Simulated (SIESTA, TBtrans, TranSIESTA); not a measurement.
# B chain with one Li atom in line (relaxed at zero bias, lead layers held): electron transport, part 4 of 4

Aim: how much does the transmission of B chain with one Li atom in line (relaxed at zero bias, lead layers held) hang on the level of theory, and what does each level cost? The current runs along the third cell vector; the first and last atoms are layers of the leads.

SIESTA 5.4.2, TranSIESTA 5.4.2 and TBtrans 5.4.2; PBE, numerical atomic orbitals (DZP), PseudoDojo norm-conserving files converted to PSML; other levels are named step by step (the session's first sound run).

So far, transmission at the Fermi level: step 5 (T(E) at 0 V, case PBE, DZP) 0.0205; step 7 (transmission at zero bias, case basis TZP, energy shift 0.002 Ry) 0.0121; step 9 (T(E) at 0 V, case functional LDA) 0.0215; step 11 (T(E) at 0 V, case basis SZP) 0.00800; step 13 (transmission at zero bias, case basis SZ) 0.00346.

## 15. Self-consistent junction, 0 V: weight = 0.01 and history = 6

This step: PBE, numerical atomic orbitals (DZP), PseudoDojo norm-conserving files converted to PSML; open system by non-equilibrium Green functions (TranSIESTA 5.4.2).

Changed here: weight 0.01, history 6. The mixing changes the road to self-consistency and should leave the result alone.

Contents of DEV.fdf:

```
SystemLabel DEV
NumberOfAtoms 15
NumberOfSpecies 2
%block ChemicalSpeciesLabel
  1 5 B
  2 3 Li
%endblock ChemicalSpeciesLabel
LatticeConstant 1.0 Ang
%block LatticeVectors
  9.000000 0.000000 0.000000
  0.000000 9.000000 0.000000
  0.000000 0.000000 24.459200
%endblock LatticeVectors
AtomicCoordinatesFormat Ang
%block AtomicCoordinatesAndAtomicSpecies
  4.500000 4.500000 0.775000 1
  4.500000 4.500000 2.325000 1
  4.500000 4.500000 3.875000 1
  4.500000 4.500000 5.425000 1
  4.500000 4.500000 6.975000 1
  4.500000 4.500000 8.516991 1
  4.500000 4.500000 10.139298 1
  4.500000 4.500000 12.229600 2
  4.500000 4.500000 14.319904 1
  4.500000 4.500000 15.942210 1
  4.500000 4.500000 17.484200 1
  4.500000 4.500000 19.034200 1
  4.500000 4.500000 20.584200 1
  4.500000 4.500000 22.134200 1
  4.500000 4.500000 23.684200 1
%endblock AtomicCoordinatesAndAtomicSpecies
XC.Functional GGA
XC.Authors PBE
PAO.BasisSize DZP
PAO.EnergyShift 0.01 Ry
PAO.SplitNorm 0.15
Mesh.Cutoff 300 Ry
ElectronicTemperature 300 K
Spin non-polarized
MaxSCFIterations 200
SCF.MustConverge true
SCF.DM.Tolerance 0.002
SCF.H.Tolerance 0.03 eV
TS.SCF.DM.Tolerance 0.0001
TS.SCF.H.Tolerance 2.205e-04 Ry
SCF.Mixer.Method Pulay
SCF.Mixer.Weight 0.01
SCF.Mixer.History 6
WriteMullikenPop 1
PAO.Polarization.NonPerturbative true
%block kgrid.MonkhorstPack
  1 0 0 0.0
  0 1 0 0.0
  0 0 7 0.0
%endblock kgrid.MonkhorstPack
%block TS.Elecs
  Left
  Right
%endblock TS.Elecs
%block TS.Elec.Left
  HS ELEC.TSHS
  chemical-potential Left
  semi-inf-direction -A3
  electrode-position 1
  bulk true
  Eta 0.0001 eV
  Out-of-core true
  tbt.Out-of-core false
%endblock TS.Elec.Left
%block TS.Elec.Right
  HS ELEC.TSHS
  chemical-potential Right
  semi-inf-direction +A3
  electrode-position end -1
  bulk true
  Eta 0.0001 eV
  Out-of-core true
  tbt.Out-of-core false
%endblock TS.Elec.Right
%block TS.ChemPots
  Left
  Right
%endblock TS.ChemPots
%block TS.ChemPot.Left
  mu V/2
  contour.eq
    begin
      C-Left
      T-Left
    end
%endblock TS.ChemPot.Left
%block TS.Contour.C-Left
  part circle
  from -70.0 eV + V/2 to -10 kT + V/2
  points 40
  method g-legendre
%endblock TS.Contour.C-Left
%block TS.Contour.T-Left
  part tail
  from prev to inf
  points 10
  method g-fermi
%endblock TS.Contour.T-Left
%block TS.ChemPot.Right
  mu -V/2
  contour.eq
    begin
      C-Right
      T-Right
    end
%endblock TS.ChemPot.Right
%block TS.Contour.C-Right
  part circle
  from -70.0 eV - V/2 to -10 kT - V/2
  points 40
  method g-legendre
%endblock TS.Contour.C-Right
%block TS.Contour.T-Right
  part tail
  from prev to inf
  points 10
  method g-fermi
%endblock TS.Contour.T-Right
TS.Elecs.Neglect.Principal true
TS.Contours.Eq.Pole 2.5 eV
%block TS.Contours.nEq
  neq
%endblock TS.Contours.nEq
%block TS.Contour.nEq.neq
  part line
  from -|V|/2 - 5 kT to |V|/2 + 5 kT
  delta 0.02 eV
  method mid-rule
%endblock TS.Contour.nEq.neq
SaveElectrostaticPotential true
DM.UseSaveDM true
SolutionMethod transiesta
TS.Voltage 0 eV
TS.SCF.dQ.Converge false
TS.Contours.nEq.Eta 0.005 eV
```

Run with:

```sh
$ OMP_NUM_THREADS=1 mpirun -n 2 siesta DEV.fdf > dzp.v0.scf0.out
```

What it wrote:

```text
[...]
initatomlists: Number of atoms, orbitals, and projectors:     15   188   120
siesta: k-grid: Number of k-points = 4
ts: Voltage                                         =    0.0000 Volts
Attempting to read DM, EDM from TSDE file... Failed...
Attempting to read DM from file... Failed...
InitMesh: MESH = 96 x 96 x 256 = 2359296
[...]
iscf     Eharris(eV)        E_KS(eV)     FreeEng(eV)     dDmax    Ef(eV) dHmax(eV)
[...]
ts-scf:   17    -1797.506178    -1797.505251    -1797.505251  0.000133 -5.523935  0.004338
[...]
ts-q:    13.438    13.765     1.380    13.765     1.380 -0.304E-02
ts-scf:   20    -1797.514564    -1797.513996    -1797.513996  0.000065 -5.523935  0.000777
[...]
SCF Convergence by DM+H criterion
max |DM_out - DM_in|         :     0.0000654895
max |H_out - H_in|      (eV) :     0.0007773415
     Q(TS) - Q(dev)          :    -0.0030369240
SCF cycle converged after 20 iterations
Total charge                  [Q]  :     44.99696
Excess charge                [dQ]  : -3.03692E-03
siesta:         Total =   -1283.611855
siesta:         Fermi =      -5.523935
dhscf: Vacuum level (max, mean) =   -0.143037   -0.209741 eV
Job completed
```

Wall time 67 s (2 MPI ranks of Arm Neoverse V1, shared host); peak memory 0.74 GiB.

The open region is not held to a fixed charge; it ends 0.0030 electron under neutrality, which is small.

## 16. Transmission at zero bias: weight = 0.01 and history = 6

This step: PBE, numerical atomic orbitals (DZP), PseudoDojo norm-conserving files converted to PSML; open system by non-equilibrium Green functions (TBtrans 5.4.2).

Contents of TBT.fdf:

```
TS.Voltage 0 eV
%block TBT.k
  1 0 0 0.0
  0 1 0 0.0
  0 0 1 0.0
%endblock TBT.k
%block TBT.Contour.line
  from -2.0125 eV to 2.0125 eV
  delta 0.025 eV
  method mid-rule
%endblock TBT.Contour.line
TBT.T.Bulk true
TBT.DOS.Gf true
TBT.T.Eig 3
TBT.Elecs.Eta 0.0001 eV
TBT.DOS.A true
TBT.Current.Orb true
%include DEV.fdf
```

Run with:

```sh
$ OMP_NUM_THREADS=1 mpirun -n 2 tbtrans TBT.fdf > dzp.v0.tbt0.out
```

What it wrote:

```text
[set-up: chosen lines alone; mixer, timer, moment and ruler lines and repeats of a warning are left out throughout]
                           *  WELCOME TO TBtrans  *
reinit: Reading from file TBT.fdf
reinit: System Label: DEV
tbt: Number of transport k-points = 1
tbt: Electronic temperature (reference)             =  300.0000 K
tbt: No applied bias
tbt:           >> Electrodes <<
tbt: >> Left
tbt:   Chemical shift                               =    0.000000 eV
tbt:   Electronic temperature                       =  300.000000 K
[...]
tbt:   Electronic temperature                       =  300.000000 K
tbt:   Electrode self-energy imaginary Eta          =  0.1000E-03 eV
ts:              >> TBtrans contour <<
 Left principal cell is perfect!
 Right principal cell is perfect!
Region (5): [A]-device
  [ 6 -- 10 ]
  [ 1 -- 5 ]
  [ 6 -- 8 ]
  [ 11 -- 15 ]
  [ 8 -- 10 ]
Region (2): [TRI] device region
tbt: [memory] sum of electrode and sparse: 827.859 kB
tbt: Estimated file size of DEV.TBT.nc: 1.997 MB
[...]
Currents (ensure entire Fermi function window):
Left -> Right, V [V] / I [A]:  0.00000     V /  0.00000     A
Left -> Right, V [V] / P [W]:  0.00000     V /  0.00000     W
```

Run time: 2.8 s. Hardware: 2 MPI ranks; peak memory 0.2 GiB.

One spin; set to 0 where a lead has no channel. Transmission against energy, zero at the Fermi level:

```csv
energy (eV),transmission
-2.0000,0
-1.7500,0
-1.5000,0
-1.2500,0
-1.0000,0
-0.7500,0.00339
-0.5000,0.00820
-0.2500,0.0138
0.0000,0.0205
0.2500,0.0283
0.5000,0.0376
0.7500,0.0483
1.0000,0.0606
1.2500,0.0746
1.5000,0.0900
1.7500,0.107
2.0000,0.126
```

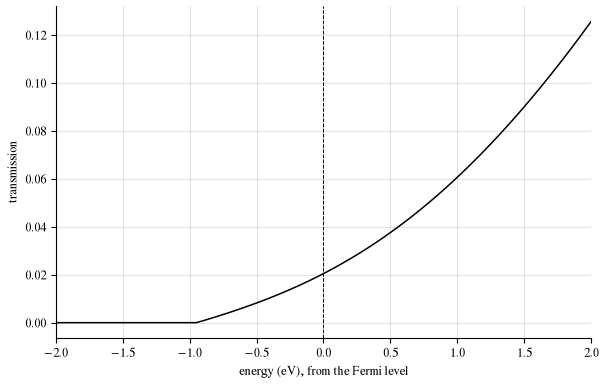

Transmission against energy.

The conductance is 0.0205 G0, within 0.5 % of that of the case PBE, DZP. The largest eigenchannels at the Fermi level pass 0.010 and 0.010. The thermopower is negative, since T(E) rises through the Fermi level.

## 17. Outcome

| Quantity | Value |
| --- | --- |
| conductance, PBE, DZP | 0.0205 G₀ |
| conductance, basis TZP, energy shift 0.002 Ry | 0.0121 G₀ |
| conductance, functional LDA | 0.0216 G₀ |
| conductance, basis SZP | 0.00801 G₀ |
| conductance, basis SZ | 0.00346 G₀ |
| conductance, weight 0.01, history 6 | 0.0205 G₀ |
| largest force component left on a free atom in the relaxation shown, at its settings | 0.00846 eV/Å |

**Reading.** The conductance is 0.0205 G0 by PBE, DZP and spans 0.00346 (basis SZ) to 0.0216 G0 (functional LDA) over the 5 levels of the ladder counted here; side tests aren't counted. So the choice decides the result. In the case PBE, DZP the junction passes 1.0 % of what the lead's channels allow, which is tunnelling. Among rungs that give a conductance the cost spans 1.2 to 5.1 core-minutes on shared hosts, where costs within about 30 % count as alike and the number of cycles enters too; among the ladder's rungs the cheapest within 10 % of the conductance by PBE, DZP is functional LDA, a match at the Fermi level that need not hold over the whole curve. The leads are evenly spaced chains of single atoms, an idealisation: real ones can dimerise or buckle, and some carry moments. Of the session's 20 records, 5 are not shown: repeated electrode runs and relaxations, cycles of the same form as earlier ones, some side tests of settings, or summaries that rest on unsound runs.

[Logs are printed without paths, hosts, clocks, repeated set-up lines and the standing remarks that a program may print on its own settings, such as how far it seeks lower states.]

[Hosts, paths, dates, database ids (printed as entryN), source tags and the programs' standing remarks are cut or masked in the printed files.]

[The hand estimate by Mott's formula is printed only where it lies within 25 % of the full integral.]
